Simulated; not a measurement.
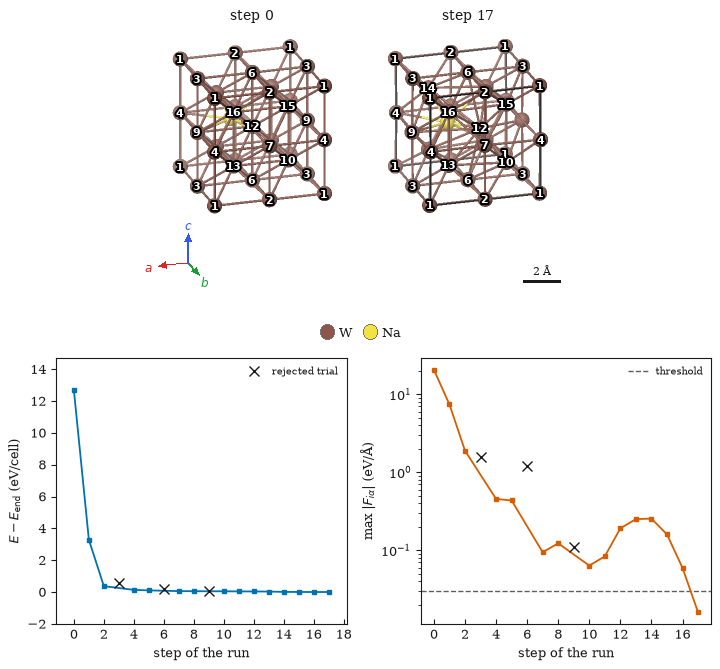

First and last geometry of a relaxation of a defect cell of composition NaW16, with the history of the run. The picture is a ball-and-stick view of the cell of the calculation (origin shifted), seen from a free direction.

It is an interstitial Na in bcc W. The run was meant to prepare an end point of a later path (interstitial hop) calculation, from a guessed geometry; whether the relaxed structure still is that end point isn't judged here.

Method: DFT PBEsol, scalar-relativistic, plane waves, PAW.

The input:
```yaml
crystal:
  lattice:
    - [6.32, 0.0, 0.0]
    - [0.0, 6.32, 0.0]
    - [0.0, 0.0, 6.32]
  atoms:
    - { symbol: W, position: [0.0, 0.0, 0.0] }
    - { symbol: W, position: [0.5, 0.0, 0.0] }
    - { symbol: W, position: [0.0, 0.5, 0.0] }
    - { symbol: W, position: [0.0, 0.0, 0.5] }
    - { symbol: W, position: [0.25, 0.25, 0.25] }
    - { symbol: W, position: [0.5, 0.5, 0.0] }
    - { symbol: W, position: [0.5, 0.0, 0.5] }
    - { symbol: W, position: [0.75, 0.25, 0.25] }
    - { symbol: W, position: [0.0, 0.5, 0.5] }
    - { symbol: W, position: [0.25, 0.75, 0.25] }
    - { symbol: W, position: [0.25, 0.25, 0.75] }
    - { symbol: W, position: [0.5, 0.5, 0.5] }
    - { symbol: W, position: [0.75, 0.75, 0.25] }
    - { symbol: W, position: [0.75, 0.25, 0.75] }
    - { symbol: W, position: [0.25, 0.75, 0.75] }
    - { symbol: W, position: [0.75, 0.75, 0.75] }
    - { symbol: Na, position: [0.62119046, 0.25842805, 0.49870253] }
basis:
  ecutwfc: 420.0
kpoints:
  mp_grid: { grid: [3, 3, 3] }
hamiltonian:
  xc: pbesol
scf:
  occupations: { method: gaussian, width: 0.15 }
  lower_state_search: "off"
relax:
  f_tol: 0.03
  max_steps: 60
  adjacent_minimum: "off"
```

Command:
```bash
dft run input.yaml --threads 4 --pin off --max-ram 10240MiB --backend cpu --events-out ev --progress --plain --runs-dir out
```

Did the run converge, and what did it change?

Answer. It converged. The atom that moves furthest is W12 (0.72 Å along [−1 1 0]). By element the largest moves are W 0.72 Å, Na 0.60 Å. The lattice vectors keep their values. Among the contacts that change: W12–W14 2.737 → 3.685 Å, W7–Na17 1.804 → 2.490 Å, W7–W12 3.160 → 3.794 Å, W13–Na17 3.576 → 2.968 Å. New near contacts form, among them: W7–W12 (3.16 → 2.62 Å), W9–W12 (3.16 → 2.62 Å). Over 14 accepted moves (17 points after the start) the energy falls by 12.686 eV per cell of the calculation. Largest force component: 21 eV/Å at the start, 0.016 eV/Å at the end. The line search rejected the trial steps at points 3, 6, 9 of the run, counted from 0.

Limits of the set-up: the periodic images lie only 6.3 Å apart, so the values are limited by the cell's size.

The PBEsol relaxation behind this (17 atoms in its input) took 2.6 min of wall time on 4 threads of AMD EPYC 7B13 (Zen 3), with a peak memory of 1.2 GiB. The host was shared, and the program was a development build.
